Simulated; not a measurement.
## Geometry relaxation of TaHCl₄OF (part 1 of 2)

- system: TaHCl₄OF, multiplicity 2
- method: UKS PBE/def2-SVP

The run did not end well. The input holds or restrains some coordinates. It belongs to a series of runs on one base structure; here: pulled along the bonds that form and break, towards end A.

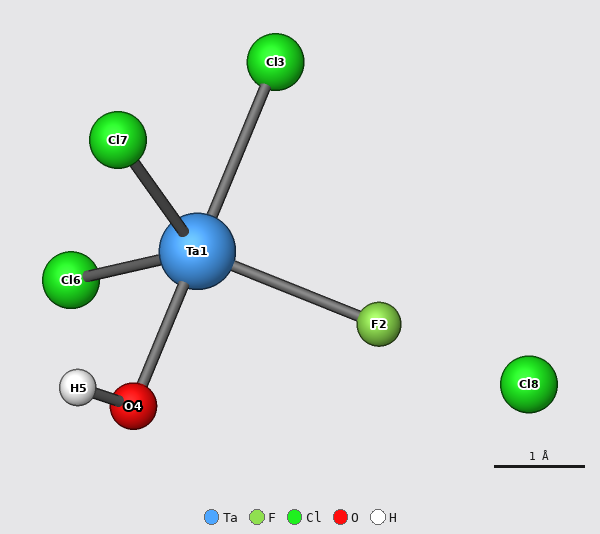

Fig. 1: The input geometry (ball-and-stick view, seen at a tilt; atoms are numbered from 1 in the order of the input). Sticks mark near contacts. Bond lengths as drawn: Cl–Ta 2.47 Å, F–Ta 2.18 Å, H–O 1.01 Å and O–Ta 2.02 Å.

**Outcome**

```tsv
quantity	value
outcome	not converged
hardware	4 threads of Arm Neoverse V2, 24 GiB of memory available, shared host
wall time	2.6 min (CPU time 10 min)
peak memory	0.4 GiB
```

The run did not converge: “geometry relaxation did not converge after 25 steps: max|allowed force component| = 7.53e-1 eV/Å without the restraints, 3.04e-1 eV/Å with the forces of `relax.restrain` added, the figure compared with `relax.f_tol` (threshold 1.5e-1). Raise `relax.max_steps` over both its present limit and 25, loosen `relax.f_tol`, or start from a geometry closer to equilibrium …” Its last values are not results.

**Input**
```yaml
crystal:
  periodic: [false, false, false]
  atoms:
    - { symbol: Ta, position_ang: [0.0, 0.0, 0.0] }
    - { symbol: F, position_ang: [2.18, 0.0, 0.0] }
    - { symbol: Cl, position_ang: [0.0, 0.0, 2.47] }
    - { symbol: O, position_ang: [0.0, 0.0, -2.02] }
    - { symbol: H, position_ang: [-0.6343, -0.71, -2.3571] }
    - { symbol: Cl, position_ang: [-1.235, 2.139, 0.0] }
    - { symbol: Cl, position_ang: [-1.235, -2.139, 0.0] }
    - { symbol: Cl, position_ang: [3.98, 0.0, 0.0] }
magnetization:
  spin_polarized: true
  initial_magnetization: 1
basis:
  gaussian: { orbitals: def2-SVP }
hamiltonian:
  xc: pbe
relax:
  f_tol: 0.15
  max_steps: 25
  restrain:
    - { distance: [1, 7], at: 2.7, k: 30.0 }
    - { distance: [0, 1], at: 1.93, k: 30.0 }
```

Command:
```bash
dft run input.yaml --threads 4 --pin off --max-ram 5120MiB --backend cpu --events-out ev --progress --plain --runs-dir out
```

**What the program printed**
```
The last accepted step is kept in [file] (removed where the run ends without a failure and the disk answers)
Engine: dft, aarch64-unknown-linux-gnu
Functional definition: PBE
  parameter kappa = 0.804
  parameter beta = 0.06672455060314922
  exchange = pbe_x(kappa = kappa, mu = beta*pi^2/3)
  correlation = pbe_c(beta = beta)
1433 factors; their error is unknown
mean field evaluation 1: about -56372.3168 eV, gradient 5.0e1 eV
mean field evaluation 2: about -55939.4481 eV, gradient 2.3e2 eV
mean field evaluation 4: about -56209.9499 eV, gradient 1.2e2 eV
mean field evaluation 8: about -56382.8706 eV, gradient 1.2e-1 eV
mean field evaluation 16: about -56379.8026 eV, gradient 1.3e1 eV
mean field evaluation 32: about -56382.7480 eV, gradient 4.2e0 eV
mean field -56382.87069426 eV, -2072.0322803316 hartree, gradient 2.6e-5 eV, S^2 0.752989; 4 other end points of the search recorded, 0 dependent functions left out
the calculation of the forces begins
reference -56382.87075595 eV, -2072.0322825987 hartree; 50, 49 occupied and 87, 88 virtual orbitals, 1433 factors
relax step   1: F+E_penalty+E_count = -56382.87069426 eV  Δ(F+E_penalty+E_count) = +0.000e0 eV  max|allowed force component| = 6.531e0 eV/Å  E_restraint = 13.08750000 eV  max|allowed force component, restraints' pulls added| = 4.103e1 eV/Å  Δτ_max = 0.0000 Å  (142 SCF iters, accepted)
  distance F 1 - Cl 7 = 1.8000 Å
  distance Ta 0 - F 1 = 2.1800 Å
these checks for a lower state are left out or cut short: starts, cluster_reference, orbital_swaps, neighbouring_geometries, increment
1433 factors; their error is unknown
mean field -56384.65898720 eV, -2072.0979988850 hartree, gradient 1.3e-5 eV, S^2 0.751483; 0 other end points of the search recorded, 0 dependent functions left out
[... from here on the field's lines of each further geometry are left out, up to the last ...]
relax step   2: F+E_penalty+E_count = -56384.65898720 eV  Δ(F+E_penalty+E_count) = -1.788e0 eV  max|allowed force component| = 3.568e0 eV/Å  E_restraint = 4.70420552 eV  max|allowed force component, restraints' pulls added| = 2.197e1 eV/Å  Δτ_max = 0.1948 Å  (49 SCF iters, accepted)
relax step   3: F+E_penalty+E_count = -56385.28527349 eV  Δ(F+E_penalty+E_count) = -6.263e-1 eV  max|allowed force component| = 1.393e0 eV/Å  E_restraint = 0.63421237 eV  max|allowed force component, restraints' pulls added| = 5.912e0 eV/Å  Δτ_max = 0.1949 Å  (51 SCF iters, accepted)
relax step   4: F+E_penalty+E_count = -56385.46524694 eV  Δ(F+E_penalty+E_count) = -1.800e-1 eV  max|allowed force component| = 1.285e0 eV/Å  E_restraint = 0.00913856 eV  max|allowed force component, restraints' pulls added| = 5.614e-1 eV/Å  Δτ_max = 0.1981 Å  (80 SCF iters, accepted)
relax step   5: F+E_penalty+E_count = -56385.51174520 eV  Δ(F+E_penalty+E_count) = -4.650e-2 eV  max|allowed force component| = 7.500e-1 eV/Å  E_restraint = 0.00994688 eV  max|allowed force component, restraints' pulls added| = 5.457e-1 eV/Å  Δτ_max = 0.1227 Å  (84 SCF iters, accepted)
relax step   6: F+E_penalty+E_count = -56385.54200911 eV  Δ(F+E_penalty+E_count) = -3.026e-2 eV  max|allowed force component| = 7.074e-1 eV/Å  E_restraint = 0.01015749 eV  max|allowed force component, restraints' pulls added| = 4.612e-1 eV/Å  Δτ_max = 0.0892 Å  (79 SCF iters, accepted)
relax step   7: F+E_penalty+E_count = -56385.54812465 eV  Δ(F+E_penalty+E_count) = -6.116e-3 eV  max|allowed force component| = 8.437e-1 eV/Å  E_restraint = 0.00550226 eV  max|allowed force component, restraints' pulls added| = 2.929e-1 eV/Å  Δτ_max = 0.1853 Å  (63 SCF iters, accepted)
relax step   8: F+E_penalty+E_count = -56385.57530305 eV  Δ(F+E_penalty+E_count) = -2.718e-2 eV  max|allowed force component| = 3.791e-1 eV/Å  E_restraint = 0.00506466 eV  max|allowed force component, restraints' pulls added| = 2.827e-1 eV/Å  Δτ_max = 0.2000 Å  (76 SCF iters, accepted)
relax step   9: F+E_penalty+E_count = -56385.58931209 eV  Δ(F+E_penalty+E_count) = -1.401e-2 eV  max|allowed force component| = 4.684e-1 eV/Å  E_restraint = 0.00446350 eV  max|allowed force component, restraints' pulls added| = 1.176e-1 eV/Å  Δτ_max = 0.2000 Å  (78 SCF iters, accepted)
relax step  10: F+E_penalty+E_count = -56385.59667547 eV  Δ(F+E_penalty+E_count) = -7.363e-3 eV  max|allowed force component| = 5.129e-1 eV/Å  E_restraint = 0.01866935 eV  max|allowed force component, restraints' pulls added| = 9.757e-1 eV/Å  Δτ_max = 0.1950 Å  (61 SCF iters, rejected (line search))
relax step  11: F+E_penalty+E_count = -56385.59580299 eV  Δ(F+E_penalty+E_count) = -6.491e-3 eV  max|allowed force component| = 4.460e-1 eV/Å  E_restraint = 0.00437003 eV  max|allowed force component, restraints' pulls added| = 6.415e-2 eV/Å  Δτ_max = 0.0950 Å  (57 SCF iters, accepted)
relax step  12: F+E_penalty+E_count = -56385.59944616 eV  Δ(F+E_penalty+E_count) = -3.643e-3 eV  max|allowed force component| = 4.771e-1 eV/Å  E_restraint = 0.00432339 eV  max|allowed force component, restraints' pulls added| = 2.833e-1 eV/Å  Δτ_max = 0.0976 Å  (60 SCF iters, accepted)
relax step  13: F+E_penalty+E_count = -56385.61168101 eV  Δ(F+E_penalty+E_count) = -1.223e-2 eV  max|allowed force component| = 4.753e-1 eV/Å  E_restraint = 0.00359623 eV  max|allowed force component, restraints' pulls added| = 1.179e-1 eV/Å  Δτ_max = 0.1500 Å  (60 SCF iters, accepted)
relax step  14: F+E_penalty+E_count = -56385.62458031 eV  Δ(F+E_penalty+E_count) = -1.290e-2 eV  max|allowed force component| = 4.517e-1 eV/Å  E_restraint = 0.00651486 eV  max|allowed force component, restraints' pulls added| = 4.436e-1 eV/Å  Δτ_max = 0.1962 Å  (62 SCF iters, accepted)
relax step  15: F+E_penalty+E_count = -56385.63664552 eV  Δ(F+E_penalty+E_count) = -1.207e-2 eV  max|allowed force component| = 5.078e-1 eV/Å  E_restraint = 0.00962491 eV  max|allowed force component, restraints' pulls added| = 5.873e-1 eV/Å  Δτ_max = 0.1947 Å  (61 SCF iters, accepted)
relax step  16: F+E_penalty+E_count = -56385.64695016 eV  Δ(F+E_penalty+E_count) = -1.030e-2 eV  max|allowed force component| = 5.603e-1 eV/Å  E_restraint = 0.00171331 eV  max|allowed force component, restraints' pulls added| = 5.603e-1 eV/Å  Δτ_max = 0.1412 Å  (59 SCF iters, accepted)
relax step  17: F+E_penalty+E_count = -56385.67236550 eV  Δ(F+E_penalty+E_count) = -2.542e-2 eV  max|allowed force component| = 5.334e-1 eV/Å  E_restraint = 0.00128551 eV  max|allowed force component, restraints' pulls added| = 5.334e-1 eV/Å  Δτ_max = 0.2000 Å  (61 SCF iters, accepted)
relax step  18: F+E_penalty+E_count = -56385.70456730 eV  Δ(F+E_penalty+E_count) = -3.220e-2 eV  max|allowed force component| = 3.932e-1 eV/Å  E_restraint = 0.00205894 eV  max|allowed force component, restraints' pulls added| = 2.792e-1 eV/Å  Δτ_max = 0.1964 Å  (60 SCF iters, accepted)
relax step  19: F+E_penalty+E_count = -56385.73104905 eV  Δ(F+E_penalty+E_count) = -2.648e-2 eV  max|allowed force component| = 4.885e-1 eV/Å  E_restraint = 0.00407465 eV  max|allowed force component, restraints' pulls added| = 4.497e-1 eV/Å  Δτ_max = 0.1939 Å  (62 SCF iters, accepted)
relax step  20: F+E_penalty+E_count = -56385.77169410 eV  Δ(F+E_penalty+E_count) = -4.065e-2 eV  max|allowed force component| = 5.356e-1 eV/Å  E_restraint = 0.00155612 eV  max|allowed force component, restraints' pulls added| = 5.356e-1 eV/Å  Δτ_max = 0.1955 Å  (69 SCF iters, accepted)
relax step  21: F+E_penalty+E_count = -56385.85191361 eV  Δ(F+E_penalty+E_count) = -8.022e-2 eV  max|allowed force component| = 9.391e-1 eV/Å  E_restraint = 0.00655258 eV  max|allowed force component, restraints' pulls added| = 9.980e-1 eV/Å  Δτ_max = 0.1972 Å  (75 SCF iters, accepted)
relax step  22: F+E_penalty+E_count = -56385.98009687 eV  Δ(F+E_penalty+E_count) = -1.282e-1 eV  max|allowed force component| = 1.246e0 eV/Å  E_restraint = 0.01303857 eV  max|allowed force component, restraints' pulls added| = 1.406e0 eV/Å  Δτ_max = 0.1948 Å  (90 SCF iters, accepted)
relax step  23: F+E_penalty+E_count = -56386.13246059 eV  Δ(F+E_penalty+E_count) = -1.524e-1 eV  max|allowed force component| = 1.245e0 eV/Å  E_restraint = 0.02235283 eV  max|allowed force component, restraints' pulls added| = 1.336e0 eV/Å  Δτ_max = 0.1949 Å  (95 SCF iters, accepted)
the calculation of the forces begins
reference -56386.15243961 eV, -2072.1528822488 hartree; 50, 49 occupied and 87, 88 virtual orbitals, 1433 factors
relax step  24: F+E_penalty+E_count = -56386.15237322 eV  Δ(F+E_penalty+E_count) = -1.991e-2 eV  max|allowed force component| = 1.111e0 eV/Å  E_restraint = 0.09242954 eV  max|allowed force component, restraints' pulls added| = 3.514e0 eV/Å  Δτ_max = 0.1956 Å  (102 SCF iters, rejected (line search))
  distance F 1 - Cl 7 = 2.6306 Å
  distance Ta 0 - F 1 = 1.8934 Å
these checks for a lower state are left out or cut short: starts, cluster_reference, orbital_swaps, neighbouring_geometries, increment
1433 factors; their error is unknown
mean field evaluation 416: about -56386.2182 eV, gradient 1.5e-4 eV
mean field -56386.21824166 eV, -2072.1553004295 hartree, gradient 2.2e-6 eV, S^2 0.752218; 0 other end points of the search recorded, 0 dependent functions left out
the calculation of the forces begins
reference -56386.21830787 eV, -2072.1553028627 hartree; 50, 49 occupied and 87, 88 virtual orbitals, 1433 factors
relax step  25: F+E_penalty+E_count = -56386.21824166 eV  Δ(F+E_penalty+E_count) = -8.578e-2 eV  max|allowed force component| = 7.530e-1 eV/Å  E_restraint = 0.01591403 eV  max|allowed force component, restraints' pulls added| = 3.036e-1 eV/Å  Δτ_max = 0.0956 Å  (97 SCF iters, accepted)
  distance F 1 - Cl 7 = 2.7276 Å
  distance Ta 0 - F 1 = 1.9127 Å
```

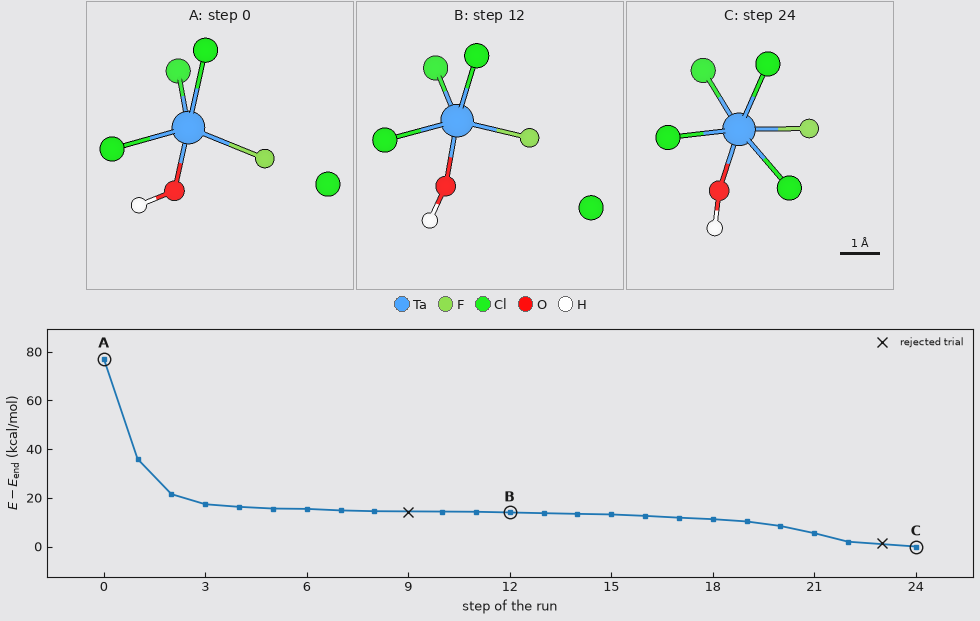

Fig. 2: Frames of the restrained relaxation (ball-and-stick view, seen at a tilt) above the curves, on which the letters mark them (the first geometry is step 0 here and step 1 in the log).

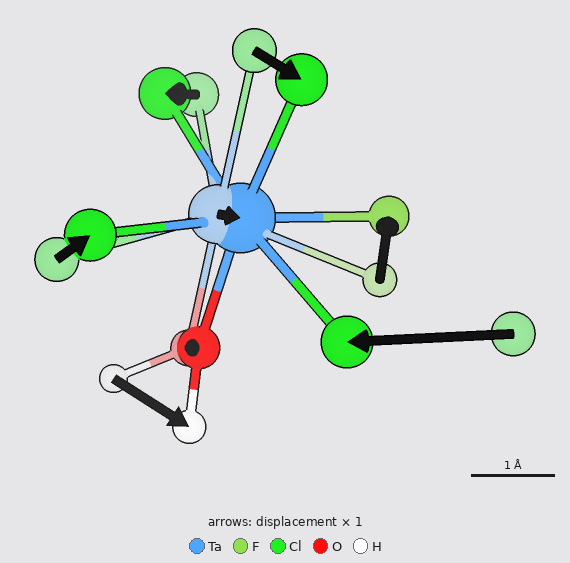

Fig. 3: Start (faint) and end (solid) with the displacements as black arrows, at true length (ball-and-stick view, seen at a tilt). The two geometries are laid on each other by the best rigid fit. The relaxation stopped without meeting its thresholds, so the last structure isn't shown to be converged. Over 24 geometry steps the energy falls by 77.2 kcal/mol. Largest force component: 6.5 eV/Å at the start, 0.75 eV/Å at the end. The line search rejected the trial steps at points 9, 23 (counted from 0) and went back. The largest move after the best rigid fit is that of Cl8, 2.09 Å. Largest moves by element: Cl 2.09 Å, F 1.46 Å, H 1.09 Å, Ta 0.29 Å, O 0.23 Å. Among the contacts that change: Ta1–Cl8 3.980 → 2.527 Å, Ta1–F2 2.180 → 1.913 Å, Ta1–O4 2.020 → 1.871 Å, Ta1–Cl6 2.470 → 2.325 Å. New bonds form: Ta1–Cl8 (3.98 → 2.53 Å). Among the angles that change: Ta1–O4–H5 109.5° → 149.9°, F2–Ta1–Cl7 120.0° → 158.9°, F2–Ta1–Cl6 120.0° → 98.6°. (Atoms are counted from 1 in the order of the input.)
